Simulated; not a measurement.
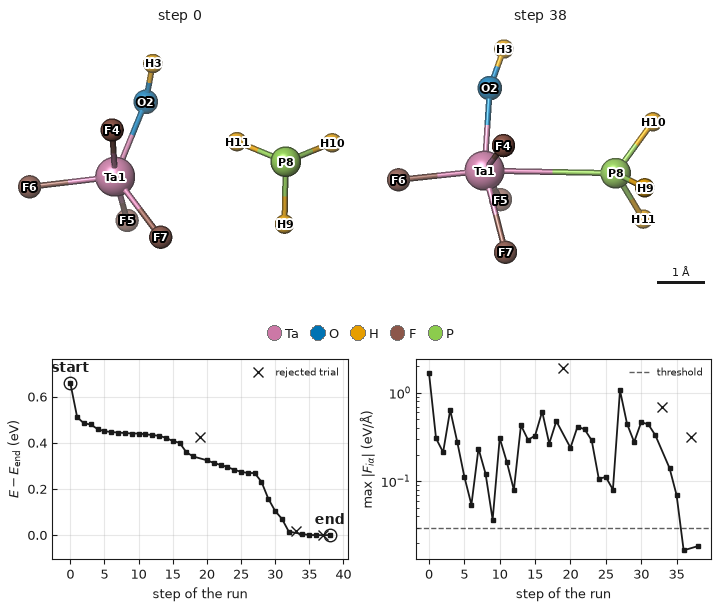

First and last geometry of a relaxation of TaPH₄OF₄, with the history of the run. The picture is a ball-and-stick view, seen face on.

The run was meant to prepare an end point of a later path (reaction) calculation, from a guessed geometry; whether the relaxed structure still is that end point isn't judged here.

All numbers below come from an electronic-structure code, RKS PBE0/def2-SVP. Set-up: no spin polarisation; force threshold 0.03 eV/Å; at most 50 steps.

Q: Did the run converge, and what did it change?

A: It converged. The largest move after the best rigid fit is that of H11, 2.00 Å. By element the largest moves are H 2.00 Å, P 0.87 Å, F 0.78 Å, O 0.56 Å, Ta 0.24 Å. Some distances before and after: Ta1–H11 2.749 → 3.675 Å, Ta1–P8 3.726 → 2.825 Å, Ta1–O2 1.961 → 1.878 Å, Ta1–F7 1.868 → 1.901 Å. New bonds form, among them: Ta1–P8 (3.73 → 2.83 Å). Bond angles that change, for instance: Ta1–O2–H3 121.6° → 164.7°, O2–Ta1–F7 128.4° → 162.8°, F6–Ta1–F7 116.6° → 97.0°. Over 35 accepted moves (38 points after the start) the energy falls by 0.659 eV. Largest force component: 1.7 eV/Å at the start, 0.018 eV/Å at the end. The line search rejected the trial steps at points 19, 33, 37 of the run, counted from 0. The forces were under the threshold at step 36 (counted from 0), but the run went on from there.

Limits of the set-up: the start holds two separate molecules, 2.2 Å apart at their closest, whose relative position is a soft coordinate and is computed without a dispersion correction.

Timing: the PBE0/def2-SVP relaxation behind this (11 atoms in its input) took 3.2 min (wall time) on 4 threads of Intel Xeon Platinum 8259CL (Skylake/Cascade Lake), with a peak memory of 0.44 GiB. Command: `dft run input.yaml --threads 4 --pin off --max-ram 5120MiB --backend cpu --events-out ev --progress --plain --runs-dir out`. The host was shared with other jobs. The program was a development build.
